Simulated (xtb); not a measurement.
**C2H5IO2 (SMILES CC(O)(O)I) at GFN2-xTB**

Aim: a structure relaxation of C2H5IO2. 

The calculation is run with xtb 6.7.1.

2 further runs of the same task are left out: 2 set aside as unsound or not needed.

## (1) The system as given

C2H5IO2 has 10 atoms, charge 0, and is taken as a singlet. SMILES: `CC(O)(O)I`. All atoms were displaced at random from a relaxed shape. The run starts from this shape.

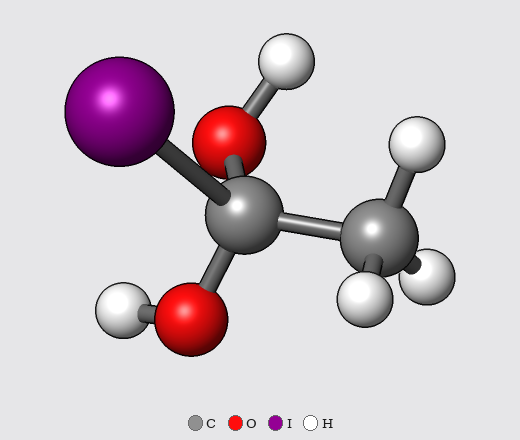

The structure, seen from a chosen angle (carbon grey, oxygen red, iodine purple, hydrogen white).

## (2) A geometry optimisation at GFN2-xTB

Input file .CHRG:

```
0
```

Input file .UHF:

```
0
```

Input file xcontrol:

```
$opt
   hessian=swart
$end
```

Input file struc.xyz:

```xyz
10

C     -0.762770    -0.883140     0.148570
C      0.188790     0.236700    -0.188500
O      1.093090     0.587580     0.793720
O      0.898340    -0.088530    -1.181100
I     -0.935000     2.261780    -0.747280
H     -1.441690    -0.493060     0.941720
H     -1.310580    -0.988550    -0.778230
H     -0.239360    -1.677760     0.414620
H      0.548300     0.692460     1.686600
H      1.731970     0.370050    -1.198920
```

The run is started by

```sh
$ xtb struc.xyz --gfn 2 -o tight --input xcontrol > out.txt 2> xtb.err
```

Standard output:

```text
* xtb version 6.7.1
   ID    Z sym.   atoms
    1    6 C      1, 2
    2    8 O      3, 4
    3   53 I      5
    4    1 H      6-10

           -------------------------------------------------
          |                Calculation Setup                |
           -------------------------------------------------

          program call               : xtb struc.xyz --gfn 2 -o tight --input xcontrol
          coordinate file            : struc.xyz
          omp threads                :                     1

           -------------------------------------------------
          |                 G F N 2 - x T B                 |
           -------------------------------------------------

      * Hamiltonian:
        H0-scaling (s, p, d)           1.850000    2.230000    2.230000
        zeta-weighting                 0.500000
      * Dispersion:
        s8                             2.700000
        a1                             0.520000
        a2                             5.000000
        s9                             5.000000
      * Repulsion:
        kExp                           1.500000    1.000000
        rExp                           1.000000
      * Coulomb:
        alpha                          2.000000
        third order                    shell-resolved
        anisotropic                    true
        a3                             3.000000
        a5                             4.000000
        cn-shift                       1.200000
        cn-exp                         4.000000
        max-rad                        5.000000

          ...................................................
          :                      SETUP                      :
          :.................................................:
          :  # basis functions                  31          :
          :  # atomic orbitals                  30          :
          :  # shells                           16          :
          :  # electrons                        32          :
          :  max. iterations                   250          :
          :  Hamiltonian                  GFN2-xTB          :
          :  restarted?                      false          :
          :  GBSA solvation                  false          :
          :  PC potential                    false          :
          :  electronic temp.          300.0000000     K    :
          :  accuracy                    1.0000000          :
          :  -> integral cutoff          0.2500000E+02      :
          :  -> integral neglect         0.1000000E-07      :
          :  -> SCF convergence          0.1000000E-05 Eh   :
          :  -> wf. convergence          0.1000000E-03 e    :
          :  Broyden damping             0.4000000          :
          :  net charge                          0          :
          :  unpaired electrons                  0          :
          ...................................................

 iter      E             dE          RMSdq      gap      omega  full diag
   1    -18.8372915 -0.188373E+02  0.554E+00    5.00       0.0  T
   2    -18.8795214 -0.422299E-01  0.631E+00    3.40       1.0  T
   3    -18.8916993 -0.121779E-01  0.489E+00    3.55       1.0  T
[... 8 lines of this table left out ...]
  12    -18.8978739 -0.303217E-09  0.286E-04    3.61     110.4  T

   *** convergence criteria satisfied after 12 iterations ***

         #    Occupation            Energy/Eh            Energy/eV
      -------------------------------------------------------------
         1        2.0000           -0.7724370             -21.0191
       ...           ...                  ...                  ...
        10        2.0000           -0.5272194             -14.3464
        11        2.0000           -0.5100995             -13.8805
        12        2.0000           -0.5031082             -13.6903
[... 8 lines of this table left out ...]
        21                          0.0593289               1.6144
       ...                                ...                  ...
        30                          0.4150965              11.2954
      -------------------------------------------------------------
                  HL-Gap            0.1326757 Eh            3.6103 eV
             Fermi-level           -0.3206973 Eh           -8.7266 eV

 SCC (total)                   0 d,  0 h,  0 min,  0.009 sec
 SCC setup                      ...        0 min,  0.000 sec (  1.198%)
 Dispersion                     ...        0 min,  0.000 sec (  0.744%)
 classical contributions        ...        0 min,  0.000 sec (  0.246%)
 integral evaluation            ...        0 min,  0.001 sec ( 15.202%)
 iterations                     ...        0 min,  0.005 sec ( 51.567%)
 molecular gradient             ...        0 min,  0.003 sec ( 29.201%)
 printout                       ...        0 min,  0.000 sec (  1.666%)

[... 3 lines left out ...]
         :: total energy             -18.754328451126 Eh    ::
[... 39 lines left out ...]
          :   energy convergence         0.1000000E-05 Eh   :
          :   grad. convergence          0.8000000E-03 Eh/α :
[... 26 lines left out ...]
 * total energy  :   -18.7543285 Eh     change       -0.2733458E-10 Eh
[... 16 lines left out ...]
 * total energy  :   -18.7744246 Eh     change       -0.2009615E-01 Eh
[... 16 lines left out ...]
 * total energy  :   -18.7785114 Eh     change       -0.4086846E-02 Eh
[... 16 lines left out ...]
 * total energy  :   -18.7796313 Eh     change       -0.1119805E-02 Eh
[... 16 lines left out ...]
 * total energy  :   -18.7805527 Eh     change       -0.9214153E-03 Eh
[... 16 lines left out ...]
 * total energy  :   -18.7809325 Eh     change       -0.3798263E-03 Eh
[... 16 lines left out ...]
 * total energy  :   -18.7811951 Eh     change       -0.2626010E-03 Eh
[... 16 lines left out ...]
 * total energy  :   -18.7813075 Eh     change       -0.1123814E-03 Eh
[... 16 lines left out ...]
 * total energy  :   -18.7814017 Eh     change       -0.9424986E-04 Eh
[... 16 lines left out ...]
 * total energy  :   -18.7814810 Eh     change       -0.7924562E-04 Eh
[... 16 lines left out ...]
 * total energy  :   -18.7815333 Eh     change       -0.5236098E-04 Eh
[... 18 lines left out ...]
 * total energy  :   -18.7815641 Eh     change       -0.3080068E-04 Eh
[... 18 lines left out ...]
 * total energy  :   -18.7815846 Eh     change       -0.2042398E-04 Eh
[... 17 lines left out ...]
 * total energy  :   -18.7815961 Eh     change       -0.1149901E-04 Eh
[... 17 lines left out ...]
 * total energy  :   -18.7816015 Eh     change       -0.5471393E-05 Eh
[... 16 lines left out ...]
 * total energy  :   -18.7816037 Eh     change       -0.2205765E-05 Eh
[... 17 lines left out ...]
 * total energy  :   -18.7816058 Eh     change       -0.2078046E-05 Eh
[... 15 lines left out ...]
 * total energy  :   -18.7816063 Eh     change       -0.4609070E-06 Eh
[... 4 lines left out ...]
   *** GEOMETRY OPTIMIZATION CONVERGED AFTER 18 ITERATIONS ***
[... 2 lines left out ...]
 total energy gain   :        -0.0272778 Eh      -17.1171 kcal/mol
[... 15 lines left out ...]
 final structure:
[... 34 lines left out ...]
          |                Final Singlepoint                |
[... 18 lines left out ...]
          :  -> SCF convergence          0.1000000E-05 Eh   :
          :  -> wf. convergence          0.1000000E-03 e    :
[... 10 lines left out ...]
   *** convergence criteria satisfied after 3 iterations ***
[... 16 lines left out ...]
 SCC (total)                   0 d,  0 h,  0 min,  0.006 sec
 SCC setup                      ...        0 min,  0.000 sec (  1.312%)
 Dispersion                     ...        0 min,  0.000 sec (  0.602%)
 classical contributions        ...        0 min,  0.000 sec (  0.228%)
 integral evaluation            ...        0 min,  0.001 sec ( 22.641%)
 iterations                     ...        0 min,  0.002 sec ( 26.676%)
 molecular gradient             ...        0 min,  0.003 sec ( 45.709%)
 printout                       ...        0 min,  0.000 sec (  2.574%)

         :::::::::::::::::::::::::::::::::::::::::::::::::::::
         ::                     SUMMARY                     ::
         :::::::::::::::::::::::::::::::::::::::::::::::::::::
         :: total energy             -18.781606273399 Eh    ::
         :: gradient norm              0.000317074375 Eh/a0 ::
         :: HOMO-LUMO gap              4.028471845384 eV    ::
         ::.................................................::
         :: SCC energy               -18.904087725644 Eh    ::
         :: -> isotropic ES            0.051291041130 Eh    ::
         :: -> anisotropic ES          0.000670904606 Eh    ::
         :: -> anisotropic XC         -0.001188724425 Eh    ::
         :: -> dispersion             -0.006079049724 Eh    ::
         :: repulsion energy           0.122481452245 Eh    ::
         :: add. restraining           0.000000000000 Eh    ::
         :: total charge              -0.000000000000 e     ::
         :::::::::::::::::::::::::::::::::::::::::::::::::::::

           -------------------------------------------------
          |                Property Printout                |
           -------------------------------------------------

    * Orbital Energies and Occupations

         #    Occupation            Energy/Eh            Energy/eV
      -------------------------------------------------------------
         1        2.0000           -0.7580152             -20.6266
       ...           ...                  ...                  ...
         4        2.0000           -0.6779313             -18.4474
         5        2.0000           -0.6540794             -17.7984
         6        2.0000           -0.6248106             -17.0020
[... 20 lines of this table left out ...]
        27                          0.1982200               5.3938
       ...                                ...                  ...
        30                          0.2826537               7.6914
      -------------------------------------------------------------
                  HL-Gap            0.1480436 Eh            4.0285 eV
             Fermi-level           -0.3217386 Eh           -8.7550 eV

     #   Z          covCN         q      C6AA      α(0)
     1   6 C        3.852    -0.125    22.855     6.800
     2   6 C        3.609     0.322    16.233     5.819
     3   8 O        1.705    -0.417    21.167     6.212
[... 6 lines of this table left out ...]
    10   1 H        0.805     0.333     0.631     1.248

 Mol. C6AA /au·bohr⁶  :       1888.305149
 Mol. C8AA /au·bohr⁸  :      88408.870725
 Mol. α(0) /au        :         68.415090

Wiberg/Mayer (AO) data.
largest (>0.10) Wiberg bond orders for each atom

 ---------------------------------------------------------------------------
     #   Z sym  total        # sym  WBO       # sym  WBO       # sym  WBO
 ---------------------------------------------------------------------------
     1   6 C    3.988 --     2 C    1.002     6 H    0.984     7 H    0.981
                             8 H    0.969
     2   6 C    3.910 --     4 O    1.094     3 O    1.050     1 C    1.002
                             5 I    0.756
     3   8 O    2.074 --     2 C    1.050     9 H    0.877
     4   8 O    2.113 --     2 C    1.094    10 H    0.867
     5  53 I    0.951 --     2 C    0.756
[... 4 lines of this table left out ...]
    10   1 H    0.889 --     4 O    0.867
 ---------------------------------------------------------------------------

Topologies differ in total number of bonds
Writing topology from bond orders to xtbtopo.mol

molecular dipole:
                 x           y           z       tot (Debye)
 q only:        0.306      -0.830       0.697
   full:        0.629      -1.216       0.952       4.238
molecular quadrupole (traceless):
                xx          xy          yy          xz          yz          zz
 q only:        1.848       4.259      -4.701      -2.903       1.671       2.853
  q+dip:        2.812       8.002      -8.253      -4.258       2.643       5.441
   full:        2.635       7.052      -7.510      -4.059       2.277       4.875

           -------------------------------------------------
          |                Geometry Summary                 |
           -------------------------------------------------

      molecular mass/u    :      187.9644573
   center of mass at/Å    :       -0.5034078       1.4553518      -0.5114130
  moments of inertia/u·Å² :        0.9811090E+02   0.3349035E+03   0.3414501E+03
rotational constants/cm⁻¹ :        0.1718222E+00   0.5033579E-01   0.4937070E-01

 * 8 selected distances

     #   Z          #   Z                                           value/Å
     1   6 C        2   6 C                                       1.5134805 (max)
     2   6 C        3   8 O                                       1.3699596
     2   6 C        4   8 O                                       1.3494332
     1   6 C        6   1 H                                       1.0868434
     1   6 C        7   1 H                                       1.0859251
     1   6 C        8   1 H                                       1.0902460
     3   8 O        9   1 H                                       0.9642650 (min)
     4   8 O       10   1 H                                       0.9675863

 * 4 distinct bonds (by element types)

   Z      Z             #   av. dist./Å        max./Å        min./Å
   1 H    6 C           3     1.0876715     1.0902460     1.0859251
   6 C    6 C           1     1.5134805     1.5134805     1.5134805
   1 H    8 O           2     0.9659256     0.9675863     0.9642650
   6 C    8 O           2     1.3596964     1.3699596     1.3494332

optimized geometry written to: xtbopt.xyz

           -------------------------------------------------
          | TOTAL ENERGY              -18.781606273399 Eh   |
          | GRADIENT NORM               0.000317074375 Eh/α |
          | HOMO-LUMO GAP               4.028471845384 eV   |
           -------------------------------------------------

------------------------------------------------------------------------
------------------------------------------------------------------------
 total:
 * wall-time:     0 d,  0 h,  0 min,  0.169 sec
 *  cpu-time:     0 d,  0 h,  0 min,  0.169 sec
 * ratio c/w:     1.000 speedup
 SCF:
 * wall-time:     0 d,  0 h,  0 min,  0.010 sec
 *  cpu-time:     0 d,  0 h,  0 min,  0.010 sec
 * ratio c/w:     1.000 speedup
 ANC optimizer:
 * wall-time:     0 d,  0 h,  0 min,  0.145 sec
 *  cpu-time:     0 d,  0 h,  0 min,  0.145 sec
 * ratio c/w:     1.000 speedup
```

Standard error:

```text
normal termination of xtb
```

It also wrote xtbopt.xyz:

```text
10
 energy: -18.781606273399 gnorm: 0.000317074375 xtb: 6.7.1
C           -0.79654564354297       -0.80436959505854        0.13621041703090
C            0.23552743628682        0.25695364274635       -0.17849741442148
O            1.06003739969450        0.59030861452151        0.86354231422887
O            0.97370431330776       -0.09254237204406       -1.25270275670688
I           -0.94290151601307        2.16127934717162       -0.71263628506302
H           -1.46426669452740       -0.48041605070579        0.93020736217496
H           -1.37671480450079       -1.02113321532441       -0.75578191312476
H           -0.27409835212822       -1.71057514104690        0.44358073381613
H            0.56552371574783        0.69257835285981        1.68500683300283
H            1.79082414567555        0.42544641688040       -1.26772929093753
```

Run time: 0.2 s. Hardware: 1 thread of Intel Xeon at 2.70GHz, shared host.

Step by step:

| step | energy from the first frame kept (eV) |
| --- | --- |
| 0 | 0.0000 |
| 1 | -0.5468 |
| 2 | -0.6581 |
| 3 | -0.6885 |
| 4 | -0.7136 |
| 5 | -0.7239 |
| 6 | -0.7311 |
| 7 | -0.7341 |
| 8 | -0.7367 |
| 9 | -0.7389 |
| 10 | -0.7403 |
| 11 | -0.7411 |
| 12 | -0.7417 |
| 13 | -0.7420 |
| 14 | -0.7421 |
| 15 | -0.7422 |
| 16 | -0.7423 |
| 17 | -0.7423 |

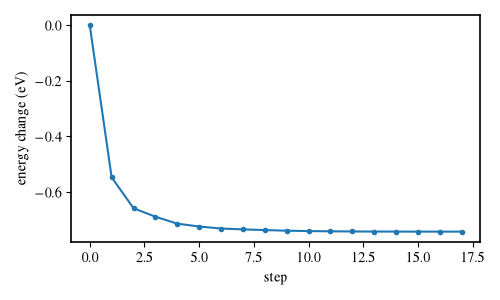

Energy along the run.

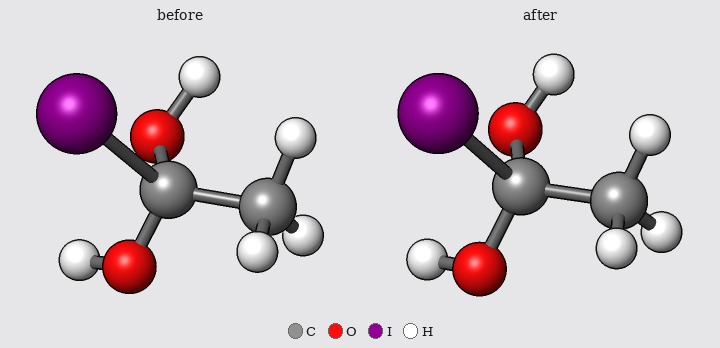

Before and after, at one scale.

After the run. Bond lengths: C1–C2 1.513 Å, C2–O3 1.370 Å, C2–O4 1.349 Å, C2–I5 2.302 Å, C1–H6 1.087 Å, C1–H7 1.086 Å, C1–H8 1.090 Å, O3–H9 0.964 Å, O4–H10 0.968 Å. Some angles: C1–C2–O3 115.0°, C1–C2–O4 110.9°, C1–C2–I5 106.2°, O3–C2–O4 109.8°, O3–C2–I5 106.5°, O4–C2–I5 108.0°, C2–C1–H6 111.2°, C2–C1–H7 109.5°, C2–C1–H8 108.3°, C2–O3–H9 111.4°.

## (3) What came out

Level: GFN2-xTB.

| quantity | value |
| --- | --- |
| total energy at the end | -18.78161 Eh |
| dipole moment | 4.24 D |
| HOMO energy | -10.77 eV |
| LUMO energy | -6.74 eV |
| HOMO–LUMO gap | 4.03 eV |
| dispersion energy | -15.96 kJ/mol |
| mean polarisability (D4 model) | 68.4 bohr³ |

In words: At the final geometry: Bond lengths: C1–C2 1.513 Å, C2–O3 1.370 Å, C2–O4 1.349 Å, C2–I5 2.302 Å, C1–H6 1.087 Å, C1–H7 1.086 Å, C1–H8 1.090 Å, O3–H9 0.964 Å, O4–H10 0.968 Å. Some angles: C1–C2–O3 115.0°, C1–C2–O4 110.9°, C1–C2–I5 106.2°, O3–C2–O4 109.8°, O3–C2–I5 106.5°, O4–C2–I5 108.0°, C2–C1–H6 111.2°, C2–C1–H7 109.5°, C2–C1–H8 108.3°, C2–O3–H9 111.4°. The optimisation took 18 steps and changed the energy by -0.742 eV. Mulliken charges run from -0.42 on O3 to +0.33 on H10.
